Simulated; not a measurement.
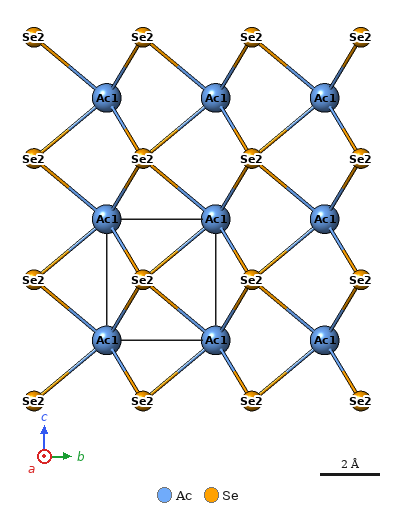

Starting structure of crystalline AcSe (built on the WC type) (coarse preliminary run). The picture is a ball-and-stick view of the cell of the calculation, repeated 1 × 2 × 2 with one cell outlined, seen along the a axis.

Case: volume 32.581 Å^3/atom.

The calculation used DFT PBEsol, scalar-relativistic, plane waves, PAW.

Input
```yaml
crystal:
  lattice:
    - [4.2740258672, 0.0, 0.0]
    - [-2.1370129336, 3.7014149774, 0.0]
    - [0.0, 0.0, 4.1189712384]
  atoms:
    - { symbol: Ac, position: [0.0, 0.0, 0.0] }
    - { symbol: Se, position: [0.6666666667, 0.3333333333, 0.5] }
basis:
  ecutwfc: 600
  ecutrho_ratio: 5
kpoints:
  mp_grid: { grid: [6, 6, 4] }
hamiltonian:
  xc: pbesol
scf:
  occupations: { method: gaussian, width: 0.05 }
output:
  forces: true
  stress: true
  eigenvalues: true
relax:
  f_tol: 0.01
  max_steps: 40
  cell: { stress_tol: 0.1, fix: [volume] }
```

Command:
```bash
dft run input.yaml --threads 4 --pin off --max-ram 4096MiB --backend cpu --events-out ev --progress --plain --runs-dir out
```

What does the optimiser find from here?

No atom moves by more than 0.005 Å relative to the cell. The drawn cell changes at constant volume: a = b 4.274 → 4.263 Å (−0.2 %), c 4.119 → 4.139 Å (+0.5 %). The space group stays P-6m2 (No. 187). The energy falls by 0.2 meV per atom in 1 accepted move (2 points after the start). All forces vanish by symmetry, so only the cell relaxes. Pressure: −2.88 GPa at the start and −2.94 GPa at the end. At 1 point the geometry stayed and the basis and grid were re-selected for the new cell (energy shift of less than 0.05 meV per atom at most each time).

The structure at the end:

```
Ac Se
1.0
     4.26347    0.00000    0.00000
    -2.13174    3.69228    0.00000
     0.00000    0.00000    4.13938
Ac Se
1 1
Direct
  0.00000 0.00000 0.00000
  0.66667 0.33333 0.50000
```

Limits of the set-up: the k-point mesh is coarse for a cell with partly filled bands.

A run of the PBEsol fixed-volume relaxation behind this (2 atoms in its input) took 4.7 s (wall time) on 4 threads of Arm Neoverse V2. The host was shared with other jobs. The program was a development build.
